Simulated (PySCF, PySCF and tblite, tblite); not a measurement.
# C7H8: telling isomers apart by computed NMR, part 3 of 3

PySCF and tblite. Atoms count from 0. The steps go on from the part before.

### 13 The ensemble, isomer B: properties at wB97X-D/pcSseg-1 in benzene

Job settings and geometry (Å):

```
{"job": {"study": "conf", "smiles": "C#C[C@H]1C[C@@H]1C=C", "search": {"seed": 5607, "n_embed": 60, "ff_keep": 14, "window": 2.5, "nmax": 6, "temps": [250, 298.15, 350], "t_ref": 298.15, "order": 0.001}, "level": {"nmr": {"xc": "wB97X-D", "basis": "pcSseg-1", "solvent": "benzene"}, "sp": {"xc": "BLYP", "basis": "cc-pVDZ", "solvent": "benzene"}, "change": "wB97X-D/pcSseg-1; solvent benzene; energies BLYP/cc-pVDZ"}, "kind": "conf"}, "charge": 0, "multiplicity": 1}
C      3.148512     0.641533    -0.683494
C      2.079418     0.101500    -0.644925
C      0.802746    -0.529400    -0.573340
C      0.410981    -1.276387     0.668630
C     -0.244414     0.043295     0.370747
C     -1.643916     0.087535    -0.068168
C     -2.472356     1.085795     0.191805
H      4.086833     1.106918    -0.732341
H      0.447330    -0.914939    -1.522512
H      1.120379    -1.314953     1.481317
H     -0.175539    -2.175531     0.551399
H      0.069020     0.889665     0.970277
H     -1.981799    -0.767049    -0.641550
H     -2.158303     1.946854     0.758384
H     -3.493307     1.083155    -0.148143
```

The program printed:

```text
conformer  sym    E(xTB)   E(DFT)   G(298.15 K)  weight  dipole/D
    1     C1      0.000    0.000    0.000   0.9544    0.827
    2     C1      1.113    1.694    1.802   0.0456    0.733

mean shielding (ppm) by class
class atoms           250 K   298.15 K      350 K
  0 C  0            115.005    115.009    115.014
  1 C  1             94.933     94.927     94.919
  2 C  2            177.155    177.008    176.831
  3 C  3            167.222    167.122      167.0
  4 C  4            156.456    156.586    156.745
  5 C  5             37.326     37.328      37.33
  6 C  6             65.304     65.414     65.547
  7 H  7             30.369     30.369     30.368
  8 H  8              30.59     30.588     30.585
  9 H  9             30.692     30.689     30.686
 10 H  10            30.965     30.961     30.956
 11 H  11            30.134     30.138     30.143
 12 H  12            26.389      26.36     26.325
 13 H  13             26.16     26.175     26.193
 14 H  14            26.426      26.43     26.434
```

Wall time 51 s (1 thread of INTEL XEON PLATINUM 8581C at 2.30GHz, shared host). This counts the runs that the step sums up.

Against the first level, at 298 K (shifts, ppm; largest changes first):

| atoms | B3LYP/pcSseg-1 in water | wB97X-D/pcSseg-1 in benzene | change |
| --- | --- | --- | --- |
| C0 | 69.2 | 72.5 | +3.3 |
| C4 | 33.6 | 30.9 | -2.7 |
| C5 | 152.2 | 150.1 | -2.1 |
| C6 | 120.2 | 122.1 | +1.9 |
| C2 | 11.4 | 10.5 | -1.0 |
| C3 | 21.3 | 20.3 | -0.9 |
| C1 | 93.2 | 92.5 | -0.6 |
| H8 | 1.45 | 1.23 | -0.21 |
| H10 | 1.00 | 0.86 | -0.14 |
| H14 | 5.30 | 5.39 | +0.09 |

Weights: from B3LYP/pcSseg-1 in water energies 1: 97 %, 2: 3 %; from BLYP/cc-pVDZ in benzene energies 1: 95 %, 2: 5 % (with a dispersion term where the level has one and the same thermal terms, so they don't follow from the SCF energies alone). Times: 36 s and 51 s.

### 14 Shieldings, isomer B, conformer 1: PBE0/pcSseg-1 in benzene

Job settings and geometry (Å):

```
{"job": {"xc": "PBE0", "basis": "pcSseg-1", "solvent": "benzene", "scf": {"conv": 0.01, "max_cycle": 50}, "kind": "nmr", "pop": false}, "charge": 0, "multiplicity": 1}
C      3.148512     0.641533    -0.683494
C      2.079418     0.101500    -0.644925
C      0.802746    -0.529400    -0.573340
C      0.410981    -1.276387     0.668630
C     -0.244414     0.043295     0.370747
C     -1.643916     0.087535    -0.068168
C     -2.472356     1.085795     0.191805
H      4.086833     1.106918    -0.732341
H      0.447330    -0.914939    -1.522512
H      1.120379    -1.314953     1.481317
H     -0.175539    -2.175531     0.551399
H      0.069020     0.889665     0.970277
H     -1.981799    -0.767049    -0.641550
H     -2.158303     1.946854     0.758384
H     -3.493307     1.083155    -0.148143
```

The program printed:

```text
final grid: 121432 points
cycle   1  E = -271.0266579735  dE =  1.077e+00  |g| = 3.994e-01  |ddm| = 3.648e+00
cycle   2  E = -271.0379511308  dE = -1.129e-02  |g| = 3.522e-01  |ddm| = 8.298e-01
cycle   3  E = -271.0696558513  dE = -3.170e-02  |g| = 5.809e-02  |ddm| = 3.477e-01
cycle   4  E = -271.0700534937  dE = -3.976e-04  |g| = 4.363e-02  |ddm| = 7.887e-02
converged SCF energy = -271.0700534937

GIAO shielding tensors (ppm)
atom      isotropic    diamagn.    paramagn.     s11        s22        s33       span
  0 C      115.118     256.864    -141.747     39.350     47.570    258.434    219.084
  1 C       95.828     254.211    -158.383     -8.094     -0.430    296.009    304.103
  2 C      171.240     255.654     -84.414    141.424    162.473    209.823     68.399
  3 C      164.166     252.880     -88.714    136.718    161.573    194.207     57.490
  4 C      150.789     248.926     -98.136    110.578    141.205    200.585     90.007
  5 C       37.743     253.088    -215.345    -81.678     52.643    142.263    223.940
  6 C       65.762     253.177    -187.416    -49.897     82.382    164.800    214.697
  7 H       30.145      33.923      -3.778     24.548     24.785     41.104     16.556
  8 H       30.094      29.851       0.243     22.799     29.616     37.867     15.067
  9 H       30.368      30.947      -0.579     25.265     27.470     38.370     13.105
 10 H       30.788      31.068      -0.280     25.611     27.506     39.247     13.636
 11 H       30.049      32.625      -2.576     24.477     29.745     35.925     11.448
 12 H       26.500      30.803      -4.303     24.031     24.653     30.816      6.785
 13 H       26.106      31.132      -5.027     22.328     25.555     30.435      8.107
 14 H       26.215      28.158      -1.943     23.163     25.117     30.364      7.201
```

Run time: 12 s. Hardware: 1 thread of INTEL XEON PLATINUM 8581C at 2.30GHz, shared host; peak memory 0.97 GiB.

Key values: HOMO -6.96 eV, LUMO 0.11 eV; dipole 0.72 D.

The input is unsound on purpose (SCF threshold far too loose), so these values are not to be used.

### 15 Shieldings, isomer B, conformer 2: PBE0/pcSseg-1 in benzene

Job settings and geometry (Å):

```
{"job": {"xc": "PBE0", "basis": "pcSseg-1", "solvent": "benzene", "scf": {"conv": 0.01, "max_cycle": 50}, "kind": "nmr", "pop": false}, "charge": 0, "multiplicity": 1}
C      3.250902    -0.272964     0.347237
C      2.069510    -0.071524     0.346493
C      0.663541     0.164731     0.319910
C      0.110928     1.271449    -0.527361
C     -0.110545    -0.154560    -0.951765
C     -1.438607    -0.785781    -0.864465
C     -2.371954    -0.507782     0.032532
H      4.284365    -0.449964     0.364297
H      0.161246    -0.050329     1.256112
H      0.807218     1.864646    -1.101399
H     -0.735658     1.824749    -0.150546
H      0.491005    -0.498428    -1.784379
H     -1.629043    -1.544851    -1.612006
H     -2.237604     0.235677     0.800774
H     -3.319718    -1.017080     0.034258
```

The program printed:

```text
final grid: 121432 points
cycle   1  E = -271.0237237495  dE =  1.078e+00  |g| = 3.984e-01  |ddm| = 3.676e+00
cycle   2  E = -271.0347623013  dE = -1.104e-02  |g| = 3.523e-01  |ddm| = 8.485e-01
cycle   3  E = -271.0666162365  dE = -3.185e-02  |g| = 5.028e-02  |ddm| = 3.511e-01
cycle   4  E = -271.0668185862  dE = -2.023e-04  |g| = 4.216e-02  |ddm| = 7.391e-02
converged SCF energy = -271.0668185862

GIAO shielding tensors (ppm)
atom      isotropic    diamagn.    paramagn.     s11        s22        s33       span
  0 C      115.592     256.872    -141.280     40.558     48.544    257.674    217.117
  1 C       94.999     253.399    -158.400     -9.541     -1.639    296.177    305.717
  2 C      164.088     253.486     -89.398    129.766    157.277    205.220     75.454
  3 C      159.693     251.778     -92.085    135.606    153.479    189.994     54.388
  4 C      158.341     252.154     -93.813    118.564    153.931    202.527     83.963
  5 C       38.151     251.571    -213.420    -83.628     39.944    158.136    241.764
  6 C       71.988     255.805    -183.817    -45.402     81.644    179.723    225.124
  7 H       30.132      33.862      -3.730     24.563     24.782     41.051     16.488
  8 H       30.179      30.775      -0.596     23.271     30.243     37.022     13.750
  9 H       30.235      30.690      -0.455     25.019     26.989     38.698     13.679
 10 H       30.619      31.447      -0.827     25.583     28.269     38.006     12.423
 11 H       30.019      31.858      -1.839     23.555     28.971     37.531     13.976
 12 H       24.915      29.528      -4.613     23.273     23.938     27.534      4.261
 13 H       27.049      32.469      -5.421     22.809     25.831     32.506      9.697
 14 H       26.377      27.998      -1.621     24.073     24.998     30.059      5.987
```

It took 12 s on 1 thread of INTEL XEON PLATINUM 8581C at 2.30GHz, shared host; peak memory 0.96 GiB.

This run: HOMO -6.96 eV, LUMO -0.15 eV; dipole 0.68 D.

The input is unsound on purpose (SCF threshold far too loose), so these values are not to be used.

### 16 Averages, isomer B: properties at PBE0/pcSseg-1 in benzene (faulty)

Job settings and geometry (Å):

```
{"job": {"study": "conf", "smiles": "C#C[C@H]1C[C@@H]1C=C", "search": {"seed": 5607, "n_embed": 60, "ff_keep": 14, "window": 2.5, "nmax": 6, "temps": [250, 298.15, 350], "t_ref": 298.15, "order": 0.001}, "level": {"nmr": {"xc": "PBE0", "basis": "pcSseg-1", "solvent": "benzene", "scf": {"conv": 0.01, "max_cycle": 50}}, "change": "SCF threshold far too loose"}, "kind": "conf"}, "charge": 0, "multiplicity": 1}
C      3.148512     0.641533    -0.683494
C      2.079418     0.101500    -0.644925
C      0.802746    -0.529400    -0.573340
C      0.410981    -1.276387     0.668630
C     -0.244414     0.043295     0.370747
C     -1.643916     0.087535    -0.068168
C     -2.472356     1.085795     0.191805
H      4.086833     1.106918    -0.732341
H      0.447330    -0.914939    -1.522512
H      1.120379    -1.314953     1.481317
H     -0.175539    -2.175531     0.551399
H      0.069020     0.889665     0.970277
H     -1.981799    -0.767049    -0.641550
H     -2.158303     1.946854     0.758384
H     -3.493307     1.083155    -0.148143
```

The program printed:

```text
conformer  sym    E(xTB)   E(DFT)   G(298.15 K)  weight  dipole/D
    1     C1      0.000    0.000    0.000   0.9598    0.719
    2     C1      1.113    1.772    1.880   0.0402    0.685

mean shielding (ppm) by class
class atoms           250 K   298.15 K      350 K
  0 C  0            115.129    115.137    115.147
  1 C  1             95.809     95.795     95.776
  2 C  2            171.079    170.952    170.794
  3 C  3            164.066    163.986    163.887
  4 C  4            150.959    151.093     151.26
  5 C  5             37.752     37.759     37.768
  6 C  6             65.901     66.012      66.15
  7 H  7             30.145     30.145     30.145
  8 H  8             30.096     30.097     30.099
  9 H  9             30.365     30.363      30.36
 10 H  10            30.784     30.781     30.778
 11 H  11            30.048     30.048     30.047
 12 H  12            26.464     26.436     26.401
 13 H  13            26.127     26.144     26.164
 14 H  14            26.218     26.221     26.225
```

It took 23 s on 1 thread of INTEL XEON PLATINUM 8581C at 2.30GHz, shared host. This counts the runs that the step sums up.

These numbers rest on a deliberate fault (SCF threshold far too loose) and serve as a test alone.

Against the first level, at 298 K (shifts, ppm; largest changes first):

```
atoms  B3LYP/pcSseg-1 in water  PBE0/pcSseg-1 in benzene (faulty)  change
   C2                     11.4                               16.4    +4.9
   C0                     69.2                               72.2    +3.0
   C4                     33.6                               36.2    +2.7
   C5                    152.2                              149.6    -2.7
   C3                     21.3                               23.4    +2.1
   C1                     93.2                               91.5    -1.6
   C6                    120.2                              121.3    +1.1
  H12                     5.54                               5.27   -0.28
   H9                     1.15                               1.34   +0.19
  H14                     5.30                               5.48   +0.18
```

Weights: from B3LYP/pcSseg-1 in water energies 1: 97 %, 2: 3 %; from PBE0/pcSseg-1 in benzene energies 1: 96 %, 2: 4 % (with a dispersion term where the level has one and the same thermal terms, so they don't follow from the SCF energies alone). Times: 36 s and 23 s.

### 17 Which isomer fits the signals?

Job settings and geometry (Å):

```
{"job": {"study": "set", "relation": "diastereomers", "members": [{"smiles": "[CH:1]#[C:2][C@@H:3]1[CH2:4][C@@H:5]1[CH:6]=[CH2:7]"}, {"smiles": "[CH:1]#[C:2][C@H:3]1[CH2:4][C@@H:5]1[CH:6]=[CH2:7]"}], "charge": 0, "search": {"seed": 5607, "n_embed": 60, "ff_keep": 14, "window": 2.5, "nmax": 6, "temps": [250, 298.15, 350], "t_ref": 298.15, "order": 0.001}, "level": {"nmr": {"xc": "B3LYP", "basis": "pcSseg-1", "solvent": "water"}}, "dp4": {"C": [2.0, 10], "H": [0.12, 10]}, "second_levels": [{"nmr": {"xc": "wB97X-D", "basis": "pcSseg-1", "solvent": "benzene"}, "wide": true, "sp": {"xc": "BLYP", "basis": "cc-pVDZ", "solvent": "benzene"}, "change": "wB97X-D/pcSseg-1; solvent benzene; energies BLYP/cc-pVDZ"}, {"nmr": {"xc": "PBE0", "basis": "pcSseg-1", "solvent": "benzene", "scf": {"conv": 0.01, "max_cycle": 50}}, "bad": "SCF threshold far too loose", "change": "SCF threshold far too loose"}], "kind": "set"}, "charge": 0, "multiplicity": 1}
C     -2.173459     1.039304    -1.543844
C     -1.620139     0.147914    -0.965073
C     -0.966428    -0.908302    -0.262693
C     -0.773874    -0.797607     1.222598
C      0.423215    -0.691360     0.317732
C      1.093346     0.603987     0.147016
C      2.399034     0.744589    -0.010789
H     -2.659789     1.812270    -2.059034
H     -1.171230    -1.891780    -0.671602
H     -1.116952     0.106958     1.702464
H     -0.889864    -1.687032     1.823208
H      1.088823    -1.546161     0.281756
H      0.442515     1.468447     0.152120
H      2.856587     1.710799    -0.132887
H      3.063801    -0.104036    -0.022884
```

The program printed:

```text
isomer  G rel   conformers  SMILES
A     0.485      1   C#C[C@@H]1C[C@@H]1C=C
B     0.000      2   C#C[C@H]1C[C@@H]1C=C

signals of isomer B at the second level: probabilities [0.0, 1.0]

signals of isomer B at the second level: probabilities [0.00027, 0.99973]
```

The 2 candidates (diastereomers), with energies and dipoles from their ensembles above, at 298 K; shieldings at B3LYP/pcSseg-1 in water:

| isomer | SMILES | conformers | ΔE | ΔG | μ rms (D) |
| --- | --- | --- | --- | --- | --- |
| A | C#C[C@@H]1C[C@@H]1C=C | 1 | 0.39 | 0.48 | 1.23 |
| B | C#C[C@H]1C[C@@H]1C=C | 2 | 0.00 | 0.00 | 1.02 |

Energies in kcal/mol.

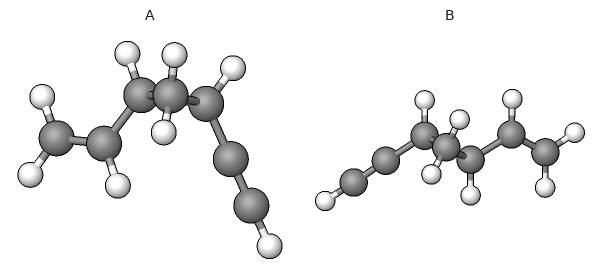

The leading conformer of each candidate.

The signals of isomer B, computed at a second level (wB97X-D/pcSseg-1 in benzene), stand in for a spectrum. The test takes 7 C values, 8 H values (hydrogens on carbon alone). Each candidate's shieldings are matched to them by assigned atoms (like hydrogens of one group may swap) by a straight-line fit, or by a shift alone where signals are few or close (slope 1; a small slope inflates the errors), and the errors are weighed by Student-t tails (C: width 2.0 ppm, H: width 0.12 ppm).

```csv
candidate,C slope,C mean error,C largest,H slope,H mean error,H largest,P(C),P(H),P(all)
A,1.00,1.0,1.4,1.00,0.22,0.50,93.9,0.0,0.0
B,0.99,1.5,3.6,0.97,0.06,0.12,6.1,100.0,100.0
```

Errors in ppm, probabilities in per cent.

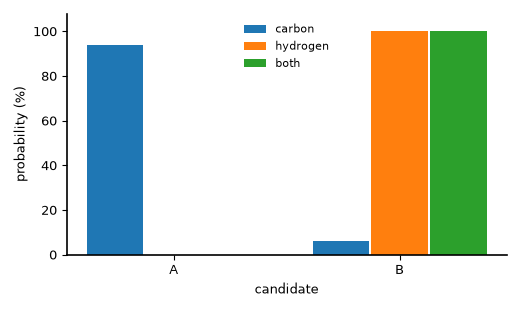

Probabilities for the signals of isomer B.

The signals of isomer B, computed at a second level (PBE0/pcSseg-1 in benzene), stand in for a spectrum. The test takes 7 C values, 8 H values (hydrogens on carbon alone). Each candidate's shieldings are matched to them by assigned atoms (like hydrogens of one group may swap) by a straight-line fit, or by a shift alone where signals are few or close (slope 1; a small slope inflates the errors), and the errors are weighed by Student-t tails (C: width 2.0 ppm, H: width 0.12 ppm). That second level is unsound on purpose: SCF threshold far too loose.

```
candidate  C slope  C mean error  C largest  H slope  H mean error  H largest  P(C)   P(H)  P(all)
        A     1.05           1.3        3.1     1.05          0.20       0.45  39.3    0.0     0.0
        B     1.04           1.3        2.1     1.02          0.12       0.25  60.7  100.0   100.0
```

Errors in ppm, probabilities in per cent.

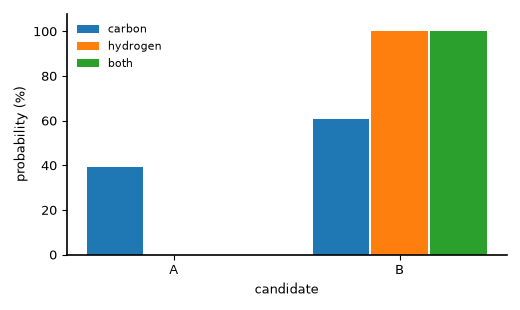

Probabilities for the signals of isomer B.

### 18 What came out

This closing draws on all 3 parts.

| quantity | value |
| --- | --- |
| conformers, isomer A | 1; the first in weight is no. 1 (C1), 100 % at 298 K |
| root-mean-square dipole, isomer A | 1.23 D |
| averaged ¹³C shifts, isomer A (B3LYP/pcSseg-1 in water) | 151.1, 120.8, 91.7, 70.9, 28.8, 20.9, 10.7 ppm |
| averaged ¹H shifts, isomer A (B3LYP/pcSseg-1 in water) | 5.96, 5.62, 5.40, 1.91, 1.80, 1.52, 1.34, 0.67 ppm |
| conformers, isomer B | 2; the first in weight is no. 1 (C1), 97 % at 298 K |
| root-mean-square dipole, isomer B | 1.02 D |
| averaged ¹³C shifts, isomer B (B3LYP/pcSseg-1 in water) | 152.2, 120.2, 93.2, 69.2, 33.6, 21.3, 11.4 ppm |
| averaged ¹H shifts, isomer B (B3LYP/pcSseg-1 in water) | 5.57, 5.54, 5.30, 1.76, 1.52, 1.45, 1.15, 1.00 ppm |
| lowest in free energy | A, B, within 0.5 kcal/mol of one another |
| signals of B (wB97X-D/pcSseg-1 in benzene) | best fit B, 100 % |
| signals of B (PBE0/pcSseg-1 in benzene), unsound level | best fit B, 100 % |

The search found one conformer for isomer A in the window, so the averages are its own values. Conformer 1 leads for isomer B with 97 % at 298 K, and its share goes from 98 % at 250 K to 95 % at 350 K. Between B3LYP/pcSseg-1 in water and wB97X-D/pcSseg-1 in benzene, C0 of isomer B changes most, by 3.3 ppm; the energies behind both averages, dispersion terms included where typed, rank the same conformer first. The level with a deliberate fault (SCF threshold far too loose) differs from the sound values by up to 4.9 ppm; the change from B3LYP/pcSseg-1 in water to PBE0/pcSseg-1 in benzene (faulty) is part of that gap. The test names the right isomer, B, with 100 %. Carbon and hydrogen point to different candidates. The test names the right isomer, B, with 100 % on the faulty level. The stand-in spectrum is computed, so it shares geometries and errors with the candidates; a measured one would test harder.

Hardware used for the timed runs behind this: one thread of Intel Xeon Platinum 8581C. The machines were shared with other jobs.
